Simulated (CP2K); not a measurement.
# C 1s spectrum of 2-formylpyrrole

2-formylpyrrole (C₅H₅NO) as a free molecule: its C 1s excitations, computed by linear-response time-dependent DFT in CP2K (PBE with 45 % exact exchange, aug-cc-pVDZ basis) at a relaxed geometry; the core level is corrected by the GW2X method. Each line is drawn as a Gaussian of 0.4 eV full width. Dashed lines mark the ionisation thresholds.

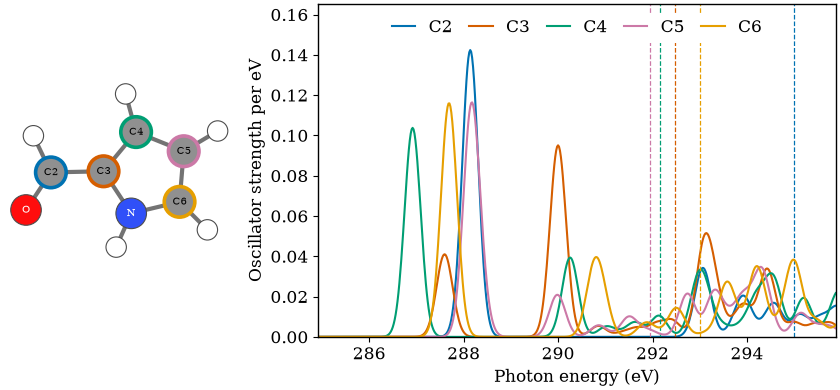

The first maxima lie at 286.9 eV for C4 (bonded to two C and H), 287.6 eV for C3 (bonded to two C and N), 287.7 eV for C6 (bonded to C, N and H), 288.1 eV for C2 (bonded to C, O and H) and 288.2 eV for C5 (bonded to two C and H). The level of C2 is the deepest: its ionisation energy, 295.0 eV, exceeds that of C5 by 3.1 eV. Against measured spectra such C 1s lines come out up to 2.5 eV too high, by how much varies from molecule to molecule. Vibrations aren't included. Past the threshold the finite basis replaces the continuum by separate lines, which shouldn't be read one by one.

Run time: 55 s on 2 threads of Arm Neoverse V1, shared host (CP2K, core-level spectrum, PBEh(45%), all-electron, C5H5NO, 12 atoms, basis aug-cc-pVDZ).
